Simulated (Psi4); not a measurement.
**Run report: C$_{2}$H$_{6}$O$_{2}$Si, energy and gradient calculation**

System: C$_{2}$H$_{6}$O$_{2}$Si, SMILES C[SiH](O)C=O.
Method: B3LYP/cc-pVDZ, RKS (Psi4 1.11).

The geometry comes from this level: PBE0-D4/def2-TZVP.

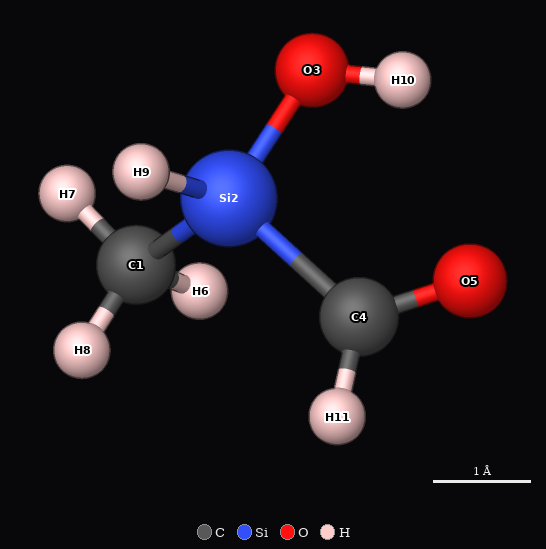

**Figure 1.** The input geometry (ball-and-stick view, seen at a tilt; atoms are numbered from 1 in the order of the input). Bond lengths as drawn: C–H 1.09 to 1.12 Å, C–O 1.21 Å, C–Si 1.86 to 1.93 Å, H–O 0.96 Å, H–Si 1.49 Å and O–Si 1.64 Å.

**The input (job.dat)**
```
memory 1.6 GB

molecule {
  C     -0.779100     1.235800     0.657000
  Si     0.265400    -0.286900     0.455400
  O      1.858100     0.067700     0.295800
  C     -0.143700    -1.216200    -1.180100
  O      0.753700    -1.390800    -1.974700
  H     -0.667500     1.907800    -0.196500
  H     -0.483600     1.778200     1.558400
  H     -1.835100     0.970600     0.757100
  H      0.023600    -1.223400     1.587900
  H      2.235200    -0.300300    -0.512000
  H     -1.161500    -1.599600    -1.427500
  units angstrom
  symmetry c1
}

set basis cc-pVDZ
set scf_type df
set guess modhuckel

energy_value, wavefunction = gradient('b3lyp', return_wfn=True)
```

Launch command:
```bash
psi4 job.dat job.out -n 1
```

**Output**
```
Psi4 1.11 release

gradient() will perform analytic gradient computation.

   => Loading Basis Set <=

    Name: CC-PVDZ
    Role: ORBITAL
    Keyword: BASIS

         ---------------------------------------------------------
                                   SCF
                              RKS Reference
                        1 Threads,   1525 MiB Core
         ---------------------------------------------------------

  ==> Geometry <==

    Molecular point group: c1
    Full point group: C1

    Geometry (in Angstrom), charge = 0, multiplicity = 1:

       Center              X                  Y                   Z               Mass
    ------------   -----------------  -----------------  -----------------  -----------------
         C           -1.181519978303     1.540297557783     0.863736736911    12.000000000000
         SI          -0.137019978303     0.017597557783     0.662136736911    27.976926534650
         O            1.455680021697     0.372197557783     0.502536736911    15.994914619570
         C           -0.546119978303    -0.911702442217    -0.973363263089    12.000000000000
         O            0.351280021697    -1.086302442217    -1.767963263089    15.994914619570
         H           -1.069919978303     2.212297557783     0.010236736911     1.007825032230
         H           -0.886019978303     2.082697557783     1.765136736911     1.007825032230
         H           -2.237519978303     1.275097557783     0.963836736911     1.007825032230
         H           -0.378819978303    -0.918902442217     1.794636736911     1.007825032230
         H            1.832780021697     0.004197557783    -0.305263263089     1.007825032230
         H           -1.563919978303    -1.295102442217    -1.220763263089     1.007825032230

  Running in c1 symmetry.

  Rotational constants: A =      0.20263  B =      0.09817  C =      0.07606 [cm^-1]
  Rotational constants: A =   6074.63631  B =   2942.98527  C =   2280.22215 [MHz]
  Nuclear repulsion =  228.974958708330121

  Charge       = 0
  Multiplicity = 1
  Electrons    = 48
  Nalpha       = 24
  Nbeta        = 24

  ==> Algorithm <==

  SCF Algorithm Type is DF.
  DIIS enabled.
  MOM disabled.
  Fractional occupation disabled.
  Guess Type is MODHUCKEL.
  Energy threshold   = 1.00e-08
  Density threshold  = 1.00e-08
  Integral threshold = 1.00e-12

  ==> Primary Basis <==

  Basis Set: CC-PVDZ
    Blend: CC-PVDZ
    Number of shells: 50
    Number of basis functions: 104
    Number of Cartesian functions: 109
    Spherical Harmonics?: true
    Max angular momentum: 2

  ==> DFT Potential <==

   => LibXC <=

    Version 7.1.2

   => Composite Functional: B3LYP <=

    B3LYP Hyb-GGA Exchange-Correlation Functional

    Deriv               =              1
    GGA                 =           TRUE
    Meta                =          FALSE

    Exchange Hybrid     =           TRUE
    MP2 Hybrid          =          FALSE

   => Exchange Functionals <=

    0.0800   Slater exchange
    0.7200         Becke 88

   => Exact (HF) Exchange <=

    0.2000               HF

   => Correlation Functionals <=

    0.1900   Vosko, Wilk & Nusair (VWN5_RPA)
    0.8100   Lee, Yang & Parr

   => LibXC Density Thresholds  <==

    XC_HYB_GGA_XC_B3LYP:  1.00E-15

   => Molecular Quadrature <=

    Radial Scheme          =       TREUTLER
    Pruning Scheme         =           NONE
    Nuclear Scheme         =       TREUTLER

    Blocking Scheme        =         OCTREE
    BS radius alpha        =              1
    Pruning alpha          =              1
    Radial Points          =             75
    Spherical Points       =            302
    Total Points           =         236458
    Total Blocks           =           1800
    Max Points             =            256
    Max Functions          =            104
    Weights Tolerance      =       1.00E-15

   => Loading Basis Set <=

    Name: (CC-PVDZ AUX)
    Role: JKFIT
    Keyword: DF_BASIS_SCF

  ==> Integral Setup <==

  DFHelper Memory: AOs need 0.046 GiB; user supplied 0.549 GiB.
  SCF_SUBTYPE=INCORE selected. In-core MEM_DF algorithm will be used.
  Using in-core AOs.

  ==> MemDFJK: Density-Fitted J/K Matrices <==

    J tasked:                   Yes
    K tasked:                   Yes
    wK tasked:                   No
    Memory [MiB]:               562
    Algorithm:                 Core
    Schwarz Cutoff:           1E-12
    Mask sparsity (%):       0.7396
    Fitting Condition:        1E-10

   => Auxiliary Basis Set <=

  Basis Set: (CC-PVDZ AUX)
    Blend: CC-PVDZ-JKFIT
    Number of shells: 186
    Number of basis functions: 530
    Number of Cartesian functions: 604
    Spherical Harmonics?: true
    Max angular momentum: 3

  Cached 100.0% of DFT collocation blocks in 0.569 [GiB].

  Minimum eigenvalue in the overlap matrix is 6.6402152427E-03.
  Reciprocal condition number of the overlap matrix is 1.3032865037E-03.
    Using symmetric orthogonalization.

  ==> Pre-Iterations <==

   -------------------------------------------------------
    Irrep   Nso     Nmo     Nalpha   Nbeta   Ndocc  Nsocc
   -------------------------------------------------------
     A        104     104      24      24      24       0
   -------------------------------------------------------
    Total     104     104      24      24      24       0
   -------------------------------------------------------

  ==> Iterations <==

                           Total Energy        Delta E     RMS |[F,P]|

   @DF-RKS iter   1:  -518.31469055191383   -5.18315e+02   2.03130e-02 ADIIS/DIIS
   @DF-RKS iter   2:  -517.61215919940832    7.02531e-01   2.14154e-02 ADIIS/DIIS
   @DF-RKS iter   3:  -519.32448852563243   -1.71233e+00   1.05946e-02 ADIIS/DIIS
   @DF-RKS iter   4:  -519.76206325103840   -4.37575e-01   3.37197e-03 ADIIS/DIIS
   @DF-RKS iter   5:  -519.80428752673834   -4.22243e-02   1.28848e-03 ADIIS/DIIS
   @DF-RKS iter   6:  -519.81159455663510   -7.30703e-03   4.71323e-04 ADIIS/DIIS
   @DF-RKS iter   7:  -519.81249247570690   -8.97919e-04   9.45530e-05 DIIS
   @DF-RKS iter   8:  -519.81253309417502   -4.06185e-05   2.74016e-05 DIIS
   @DF-RKS iter   9:  -519.81253667742612   -3.58325e-06   5.75732e-06 DIIS
   @DF-RKS iter  10:  -519.81253685368222   -1.76256e-07   1.30606e-06 DIIS
   @DF-RKS iter  11:  -519.81253686423418   -1.05520e-08   1.66422e-07 DIIS
   @DF-RKS iter  12:  -519.81253686440550   -1.71326e-10   4.40490e-08 DIIS
   @DF-RKS iter  13:  -519.81253686441823   -1.27329e-11   7.37157e-09 DIIS
  Energy and wave function converged.

  ==> Post-Iterations <==

   Electrons on quadrature grid:
      Ntotal   =   48.0000237853 ; deviation = 2.379e-05

    Orbital Energies [Eh]
    ---------------------

    Doubly Occupied:

       1A    -66.161672     2A    -19.161950     3A    -19.136102
       4A    -10.269658     5A    -10.181764     6A     -5.306942
       7A     -3.666929     8A     -3.665065     9A     -3.664048
      10A     -1.063843    11A     -1.002615    12A     -0.714776
      13A     -0.617343    14A     -0.542167    15A     -0.494443
      16A     -0.457015    17A     -0.429589    18A     -0.413510
      19A     -0.404425    20A     -0.385222    21A     -0.362369
      22A     -0.357789    23A     -0.300189    24A     -0.244234

    Virtual:

      25A     -0.056214    26A      0.036858    27A      0.061108
      28A      0.073363    29A      0.106681    30A      0.117064
      31A      0.119416    32A      0.121466    33A      0.145301
      34A      0.174913    35A      0.247770    36A      0.307336
      37A      0.315133    38A      0.339390    39A      0.370193
      40A      0.392803    41A      0.430552    42A      0.448861
      43A      0.498309    44A      0.509644    45A      0.538011
      46A      0.575840    47A      0.597663    48A      0.604285
      49A      0.629952    50A      0.635064    51A      0.642371
      52A      0.696528    53A      0.744105    54A      0.754517
      55A      0.831249    56A      0.844252    57A      0.872152
      58A      0.934356    59A      0.966164    60A      1.021227
      61A      1.031863    62A      1.041604    63A      1.079912
      64A      1.114925    65A      1.132922    66A      1.173153
      67A      1.202548    68A      1.296847    69A      1.344654
      70A      1.406649    71A      1.441837    72A      1.463185
      73A      1.479542    74A      1.528977    75A      1.554736
      76A      1.620718    77A      1.638921    78A      1.652944
      79A      1.664048    80A      1.723038    81A      1.752421
      82A      1.758814    83A      1.814097    84A      1.913156
      85A      1.964934    86A      1.976067    87A      2.109049
      88A      2.112556    89A      2.156130    90A      2.166429
      91A      2.335148    92A      2.417454    93A      2.446655
      94A      2.456332    95A      2.653283    96A      2.708230
      97A      2.733112    98A      2.910184    99A      2.918246
     100A      3.024871   101A      3.059541   102A      3.214811
     103A      3.416476   104A      3.648433

    Final Occupation by Irrep:
              A
    DOCC [    24 ]
    NA   [    24 ]
    NB   [    24 ]

  @DF-RKS Final Energy:  -519.81253686441823

   => Energetics <=

    Nuclear Repulsion Energy =            228.9749587083301208
    One-Electron Energy =               -1169.9159834745287299
    Two-Electron Energy =                 462.5463125953839949
    DFT Exchange-Correlation Energy =     -41.4178246936037127
    Empirical Dispersion Energy =           0.0000000000000000
    VV10 Nonlocal Energy =                  0.0000000000000000
    Total Energy =                       -519.8125368644182345

Computation Completed

Properties will be evaluated at   0.000000,   0.000000,   0.000000 [a0]

Properties computed using the SCF density matrix

 Multipole Moments:

 ------------------------------------------------------------------------------------
     Multipole            Electronic (a.u.)      Nuclear  (a.u.)        Total (a.u.)
 ------------------------------------------------------------------------------------

 L = 1.  Multiply by 2.5417464519 to convert [e a0] to [Debye]
 Dipole X            :          3.2981465           -4.0286296           -0.7304831
 Dipole Y            :         -2.9564161            3.1471173            0.1907012
 Dipole Z            :         -2.6443945            2.8280949            0.1837004
 Magnitude           :                                                    0.7769932

 ------------------------------------------------------------------------------------

	total time  =          9 seconds =       0.15 minutes

         ------------------------------------------------------------
                                   SCF GRAD
         ------------------------------------------------------------

  ==> Geometry <==

    Molecular point group: c1
    Full point group: C1

    Geometry (in Angstrom), charge = 0, multiplicity = 1:

       Center              X                  Y                   Z               Mass
    ------------   -----------------  -----------------  -----------------  -----------------
         C           -1.181519978303     1.540297557783     0.863736736911    12.000000000000
         SI          -0.137019978303     0.017597557783     0.662136736911    27.976926534650
         O            1.455680021697     0.372197557783     0.502536736911    15.994914619570
         C           -0.546119978303    -0.911702442217    -0.973363263089    12.000000000000
         O            0.351280021697    -1.086302442217    -1.767963263089    15.994914619570
         H           -1.069919978303     2.212297557783     0.010236736911     1.007825032230
         H           -0.886019978303     2.082697557783     1.765136736911     1.007825032230
         H           -2.237519978303     1.275097557783     0.963836736911     1.007825032230
         H           -0.378819978303    -0.918902442217     1.794636736911     1.007825032230
         H            1.832780021697     0.004197557783    -0.305263263089     1.007825032230
         H           -1.563919978303    -1.295102442217    -1.220763263089     1.007825032230

  Nuclear repulsion =  228.974958708330121

  ==> Basis Set <==

  Basis Set: CC-PVDZ
    Blend: CC-PVDZ
    Number of shells: 50
    Number of basis functions: 104
    Number of Cartesian functions: 109
    Spherical Harmonics?: true
    Max angular momentum: 2

  ==> DFJKGrad: Density-Fitted SCF Gradients <==

    Gradient:                    1
    J tasked:                  Yes
    K tasked:                  Yes
    wK tasked:                  No
    Integrals threads:           1
    Memory [MiB]:             1144
    Schwarz Cutoff:          1E-12
    Fitting Condition:       1E-10

   => Auxiliary Basis Set <=

  Basis Set: (CC-PVDZ AUX)
    Blend: CC-PVDZ-JKFIT
    Number of shells: 186
    Number of basis functions: 530
    Number of Cartesian functions: 604
    Spherical Harmonics?: true
    Max angular momentum: 3

  ==> DFT Potential <==

   => LibXC <=

    Version 7.1.2

   => Composite Functional: B3LYP <=

    B3LYP Hyb-GGA Exchange-Correlation Functional

    Deriv               =              1
    GGA                 =           TRUE
    Meta                =          FALSE

    Exchange Hybrid     =           TRUE
    MP2 Hybrid          =          FALSE

   => Exchange Functionals <=

    0.0800   Slater exchange
    0.7200         Becke 88

   => Exact (HF) Exchange <=

    0.2000               HF

   => Correlation Functionals <=

    0.1900   Vosko, Wilk & Nusair (VWN5_RPA)
    0.8100   Lee, Yang & Parr

   => LibXC Density Thresholds  <==

    XC_HYB_GGA_XC_B3LYP:  1.00E-15

   => Molecular Quadrature <=

    Radial Scheme          =       TREUTLER
    Pruning Scheme         =           NONE
    Nuclear Scheme         =       TREUTLER

    Blocking Scheme        =         OCTREE
    BS radius alpha        =              1
    Pruning alpha          =              1
    Radial Points          =             75
    Spherical Points       =            302
    Total Points           =         236458
    Total Blocks           =           1800
    Max Points             =            256
    Max Functions          =            104
    Weights Tolerance      =       1.00E-15

  -Total Gradient:
     Atom            X                  Y                   Z
    ------   -----------------  -----------------  -----------------
       1        0.000470220942    -0.000796070815    -0.000203547163
       2        0.020286099791     0.007754713236    -0.003298654028
       3       -0.023917788403    -0.009304769530    -0.003741250686
       4        0.007311613545    -0.001346112914    -0.006628327614
       5       -0.013605443553     0.001534307424     0.010052016578
       6       -0.000630078361    -0.004104342711     0.005072791790
       7       -0.001497499482    -0.003538175541    -0.005436258288
       8        0.006283313588     0.001457294730    -0.000699997354
       9        0.000596473867     0.002350804143    -0.002921907726
      10       -0.002358294596     0.003507856813     0.006766116106
      11        0.007085884649     0.002332502863     0.001040802498

	total time  =          3 seconds =       0.05 minutes

    Psi4 run time: 0:00:11.88
```

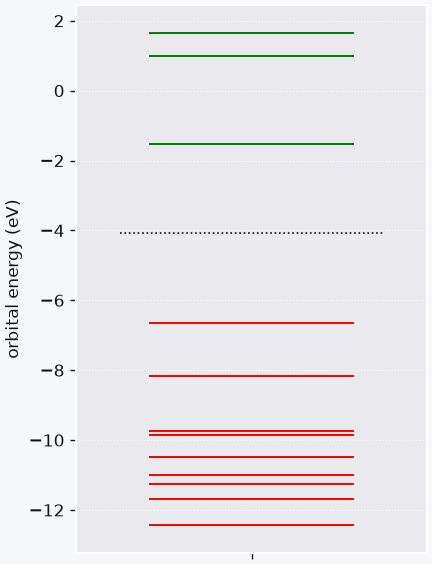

**Figure 2.** Orbital energies near the frontier; the dotted line parts filled from empty levels, and levels within 0.02 eV of each other stand side by side. Highest filled −6.65 eV, lowest empty −1.53 eV, 5.12 eV apart.

**Summary**

| quantity | value |
| --- | --- |
| outcome | converged |
| total energy | −519.812537 hartree |
| basis functions | 104 |
| largest force | 1.334 eV/Å |
| HOMO | −6.65 eV |
| LUMO | −1.53 eV |
| dipole moment | 1.97 D |
| hardware | 1 thread of Intel Xeon @ 2.90GHz (Ice Lake), 16 GiB of memory available, shared host |
| wall time | 13 s |
| peak memory | 0.88 GiB |
